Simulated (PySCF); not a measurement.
Geometry relaxation of C3H9NSi

- system: C3H9NSi, SMILES C=CCN[SiH3]
- method: PBE0-D3(BJ)/def2-SVP geometry optimisation, gas phase (PySCF 2.14.0)

It belongs to a series of runs on one base structure; here: constitutional isomer.

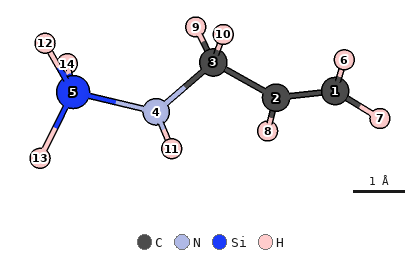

The starting structure (ball-and-stick view, seen at a tilt; atoms are numbered from 1 in the order of the input).

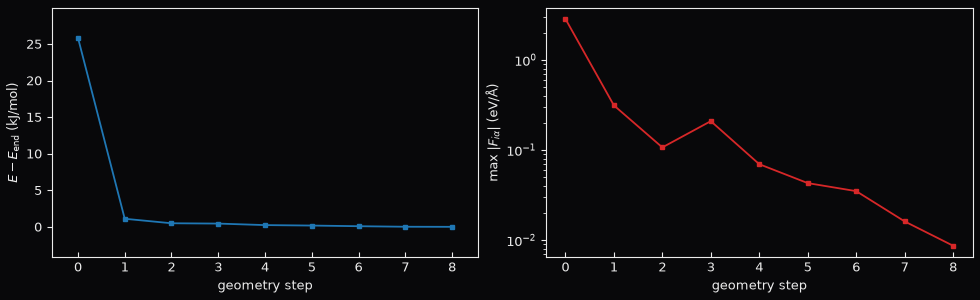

Progress of the relaxation, step by step (steps are counted from 0).

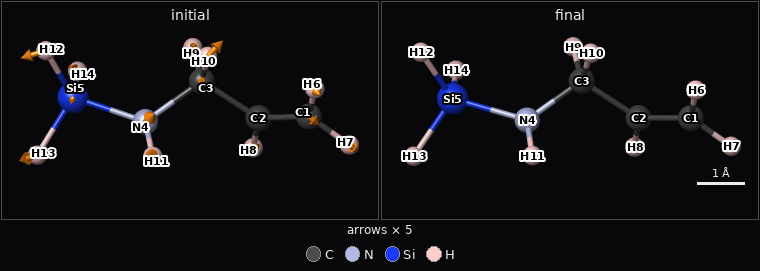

Before (left) and after (right) the relaxation, at one scale (ball-and-stick view, seen at a tilt). The orange arrows give the displacements, magnified 5 times. H12 moves most after the best rigid fit: 0.11 Å. Largest moves by element: H 0.11 Å, N 0.10 Å, C 0.06 Å, Si 0.03 Å. Among the contacts that change: Si5–H14 1.448 → 1.496 Å, C3–N4 1.493 → 1.446 Å, N4–Si5 1.686 → 1.730 Å, C1–H6 1.052 → 1.095 Å. Among the angles that change: N4–Si5–H13 102.2° → 107.6°, C3–N4–H11 108.4° → 113.3°, C2–C1–H6 124.5° → 121.3°. After 8 geometry steps the energy has fallen by 25.8 kJ/mol. Largest force component: 2.9 eV/Å at the start, 0.0087 eV/Å at the end. (Atoms are counted from 1 in the order of the input.)

The input and output of the run follow.

The input:
```
{"job": {"xc": "PBE0", "basis": "def2-SVP", "d3": "d3bj", "grid": 1, "shake": 0.01, "kind": "geom"}, "charge": 0, "multiplicity": 1}
C     -2.634670     0.075430     0.210530
C     -1.522380     0.422730    -0.377490
C     -0.317080    -0.444570    -0.416290
N      0.890580     0.289360     0.066600
Si     2.460510    -0.017540    -0.464620
H     -2.793240    -0.847960     0.688710
H     -3.495620     0.759850     0.211900
H     -1.376870     1.394600    -0.858940
H     -0.091410    -0.734190    -1.421050
H     -0.476620    -1.359780     0.186640
H      0.700590     0.636530     1.012540
H      3.011030    -1.334610    -0.098670
H      3.220270     1.045870     0.184240
H      2.417750     0.099200    -1.906900
```

The first line tells a small driver script what to run in PySCF; the rest is the geometry in Å.

Launched with:
```bash
OMP_NUM_THREADS=1 python <driver script> task.json out
```

Output:
```
step   0  E = -463.40377961  max force = 0.055709
step   1  E = -463.41320429  max force = 0.006108
step   2  E = -463.41343839  max force = 0.002087
step   3  E = -463.41345509  max force = 0.004082
step   4  E = -463.41353389  max force = 0.001360
step   5  E = -463.41355782  max force = 0.000838
step   6  E = -463.41359187  max force = 0.000683
step   7  E = -463.41361977  max force = 0.000315
step   8  E = -463.41362417  max force = 0.000169
optimisation converged
```

Trajectory as extended XYZ (Å, eV, eV/Å), 8 of the 9 frames kept, from step=0 to step=8:
```
14
Properties=species:S:1:pos:R:3:forces:R:3 step=0 energy=-12609.85913
C    -2.6347    0.0754    0.2105   -1.8820   1.5725  -0.0578
C    -1.5224    0.4227   -0.3775    1.6228   0.1918  -0.6408
C    -0.3171   -0.4446   -0.4163    1.3163   0.6537   1.4472
N     0.8906    0.2894    0.0666   -2.8647  -0.2170   0.7194
Si    2.4605   -0.0175   -0.4646    0.2961   0.0268   0.3509
H    -2.7932   -0.8480    0.6887   -0.0340  -1.5357   0.7475
H    -3.4956    0.7599    0.2119    0.1110  -0.1237   0.0173
H    -1.3769    1.3946   -0.8589   -0.2032   0.0982  -0.0141
H    -0.0914   -0.7342   -1.4210    0.0778  -0.4648  -1.2002
H    -0.4766   -1.3598    0.1866   -0.1166  -0.0461  -0.1906
H     0.7006    0.6365    1.0125    0.4205  -0.0508  -0.4108
H     3.0110   -1.3346   -0.0987    0.3447  -0.4846   0.0556
H     3.2203    1.0459    0.1842    0.6896   0.3840   0.1597
H     2.4177    0.0992   -1.9069    0.2216  -0.0044  -0.9833
14
Properties=species:S:1:pos:R:3:forces:R:3 step=1 energy=-12610.11559
C    -2.6597    0.1914    0.1537    0.0264  -0.3141   0.1372
C    -1.4990    0.4895   -0.4306   -0.0149  -0.0006   0.0363
C    -0.3123   -0.4251   -0.4592    0.0081  -0.0996  -0.2296
N     0.8457    0.1699    0.1744    0.1092  -0.0620  -0.1719
Si    2.4779   -0.0679   -0.3570    0.1011  -0.1048  -0.0704
H    -2.8143   -0.7799    0.6547    0.0430   0.2362  -0.1393
H    -3.4992    0.8865    0.1606   -0.0806   0.0838  -0.0102
H    -1.3610    1.4676   -0.9061    0.0302   0.0181  -0.0082
H    -0.0532   -0.6527   -1.5188   -0.0300   0.1249   0.2621
H    -0.6053   -1.3975   -0.0169    0.0396  -0.0308   0.0556
H     0.7058    0.3876    1.1541   -0.1039   0.0615   0.0507
H     3.0866   -1.4067   -0.0256   -0.0351   0.0454  -0.0083
H     3.3453    0.9715    0.2752   -0.0413   0.0144   0.0212
H     2.5174    0.0557   -1.8505   -0.0517   0.0275   0.0748
14
Properties=species:S:1:pos:R:3:forces:R:3 step=2 energy=-12610.12196
C    -2.6657    0.2028    0.1572    0.0131  -0.1073   0.0253
C    -1.4952    0.4743   -0.4205   -0.0130   0.0944  -0.0346
C    -0.3149   -0.4488   -0.4587   -0.0319  -0.0995  -0.0746
N     0.8479    0.1475    0.1598    0.0438   0.0020   0.1028
Si    2.4865   -0.0630   -0.3609   -0.0015  -0.0410  -0.0399
H    -2.8466   -0.7612    0.6475    0.0028   0.0274  -0.0108
H    -3.4901    0.9212    0.1591    0.0235   0.0005  -0.0092
H    -1.3384    1.4513   -0.8940    0.0274   0.0107   0.0054
H    -0.0610   -0.6674   -1.5132   -0.0372   0.0248   0.0228
H    -0.5986   -1.4223   -0.0097    0.0145   0.0047   0.0137
H     0.6964    0.3750    1.1373   -0.0131   0.0633  -0.0105
H     3.1158   -1.3894   -0.0325   -0.0050   0.0070  -0.0052
H     3.3200    0.9947    0.2857   -0.0161   0.0013   0.0139
H     2.5185    0.0754   -1.8493   -0.0073   0.0117   0.0007
14
Properties=species:S:1:pos:R:3:forces:R:3 step=3 energy=-12610.12241
C    -2.6540    0.1869    0.1482   -0.1012   0.2099  -0.0747
C    -1.4876    0.4866   -0.4235   -0.0300  -0.1184   0.0567
C    -0.3113   -0.4410   -0.4513    0.0085   0.0498   0.0491
N     0.8466    0.1616    0.1708    0.0489  -0.0351   0.0834
Si    2.4769   -0.0724   -0.3634   -0.0093   0.0547   0.0468
H    -2.8247   -0.7819    0.6234    0.0077  -0.0872   0.0446
H    -3.4879    0.8959    0.1548    0.0254  -0.0347   0.0031
H    -1.3295    1.4685   -0.8879    0.0002  -0.0303   0.0273
H    -0.0527   -0.6568   -1.5005    0.0140  -0.0417  -0.1126
H    -0.5934   -1.4131    0.0028   -0.0174   0.0331  -0.0202
H     0.6905    0.4085    1.1439    0.0078   0.0288  -0.0662
H     3.0944   -1.4028   -0.0379    0.0089  -0.0215  -0.0085
H     3.3182    0.9816    0.2786    0.0220  -0.0078   0.0022
H     2.4891    0.0682   -1.8501    0.0144   0.0004  -0.0312
14
Properties=species:S:1:pos:R:3:forces:R:3 step=5 energy=-12610.12521
C    -2.6657    0.1891    0.1499    0.0094  -0.0192  -0.0010
C    -1.4937    0.4772   -0.4165    0.0137  -0.0053   0.0095
C    -0.3150   -0.4480   -0.4542    0.0431   0.0121  -0.0210
N     0.8505    0.1537    0.1603   -0.0249  -0.0408   0.0101
Si    2.4876   -0.0658   -0.3612   -0.0323  -0.0112  -0.0242
H    -2.8434   -0.7813    0.6270    0.0020   0.0117  -0.0077
H    -3.4922    0.9040    0.1549   -0.0141   0.0074  -0.0004
H    -1.3300    1.4598   -0.8757   -0.0028   0.0068   0.0034
H    -0.0670   -0.6677   -1.5092   -0.0032   0.0021   0.0118
H    -0.5976   -1.4179    0.0018    0.0115  -0.0080   0.0038
H     0.6915    0.4171    1.1268    0.0014   0.0416   0.0115
H     3.1102   -1.3960   -0.0379   -0.0031   0.0015  -0.0054
H     3.3226    0.9871    0.2916   -0.0093  -0.0029   0.0061
H     2.5170    0.0788   -1.8495    0.0086   0.0042   0.0036
14
Properties=species:S:1:pos:R:3:forces:R:3 step=6 energy=-12610.12614
C    -2.6692    0.1826    0.1443    0.0167  -0.0351   0.0038
C    -1.4930    0.4748   -0.4114    0.0139   0.0038  -0.0051
C    -0.3117   -0.4471   -0.4486    0.0160   0.0109  -0.0099
N     0.8519    0.1588    0.1630   -0.0073  -0.0260  -0.0053
Si    2.4865   -0.0657   -0.3630   -0.0166  -0.0034  -0.0101
H    -2.8491   -0.7910    0.6146   -0.0006   0.0181  -0.0091
H    -3.4965    0.8964    0.1464   -0.0111   0.0058   0.0012
H    -1.3276    1.4602   -0.8638   -0.0036   0.0082   0.0003
H    -0.0637   -0.6676   -1.5037   -0.0104   0.0006   0.0169
H    -0.5902   -1.4170    0.0098    0.0031  -0.0139   0.0002
H     0.6914    0.4404    1.1241    0.0069   0.0276   0.0111
H     3.1039   -1.3996   -0.0455   -0.0054   0.0009  -0.0051
H     3.3257    0.9815    0.2931   -0.0068  -0.0014   0.0042
H     2.5164    0.0833   -1.8512    0.0052   0.0039   0.0069
14
Properties=species:S:1:pos:R:3:forces:R:3 step=7 energy=-12610.12689
C    -2.6739    0.1685    0.1340    0.0051  -0.0080   0.0005
C    -1.4926    0.4718   -0.4045    0.0075   0.0031  -0.0040
C    -0.3079   -0.4454   -0.4388    0.0002   0.0088   0.0122
N     0.8553    0.1675    0.1651   -0.0162  -0.0048  -0.0150
Si    2.4863   -0.0643   -0.3651    0.0048   0.0026   0.0040
H    -2.8547   -0.8099    0.5927   -0.0024   0.0052  -0.0009
H    -3.5051    0.8785    0.1328   -0.0005  -0.0030  -0.0002
H    -1.3264    1.4622   -0.8461   -0.0041   0.0018  -0.0013
H    -0.0634   -0.6704   -1.4937   -0.0004  -0.0033   0.0058
H    -0.5811   -1.4146    0.0250   -0.0009  -0.0045  -0.0022
H     0.6937    0.4839    1.1152    0.0085  -0.0009   0.0002
H     3.0924   -1.4058   -0.0594   -0.0043  -0.0015  -0.0029
H     3.3302    0.9716    0.3025   -0.0014   0.0008   0.0020
H     2.5218    0.0966   -1.8518    0.0041   0.0038   0.0018
14
Properties=species:S:1:pos:R:3:forces:R:3 step=8 energy=-12610.12701
C    -2.6749    0.1648    0.1317   -0.0007  -0.0016   0.0015
C    -1.4931    0.4704   -0.4043    0.0024  -0.0011  -0.0036
C    -0.3074   -0.4456   -0.4365   -0.0029  -0.0028   0.0052
N     0.8557    0.1691    0.1643   -0.0059   0.0087  -0.0071
Si    2.4868   -0.0622   -0.3650    0.0079  -0.0006   0.0028
H    -2.8553   -0.8132    0.5912    0.0009   0.0013  -0.0023
H    -3.5078    0.8728    0.1276   -0.0002  -0.0004   0.0009
H    -1.3283    1.4609   -0.8461   -0.0020  -0.0010  -0.0022
H    -0.0638   -0.6737   -1.4909   -0.0005  -0.0014   0.0028
H    -0.5794   -1.4141    0.0296   -0.0029  -0.0010  -0.0010
H     0.6947    0.4920    1.1122    0.0059  -0.0034   0.0020
H     3.0892   -1.4066   -0.0649   -0.0028  -0.0009  -0.0024
H     3.3301    0.9692    0.3102   -0.0013   0.0006   0.0019
H     2.5281    0.1062   -1.8509    0.0020   0.0037   0.0015
```

Key numbers:

- outcome: converged
- total energy: −463.413624 hartree
- dipole moment: 0.94 D
- point group: C1
- hardware: 1 CPU thread, shared host
- wall time: 40 s
- peak memory: 0.49 GiB

Hardware used: one thread of Arm Neoverse V2. The machine was shared with other jobs.
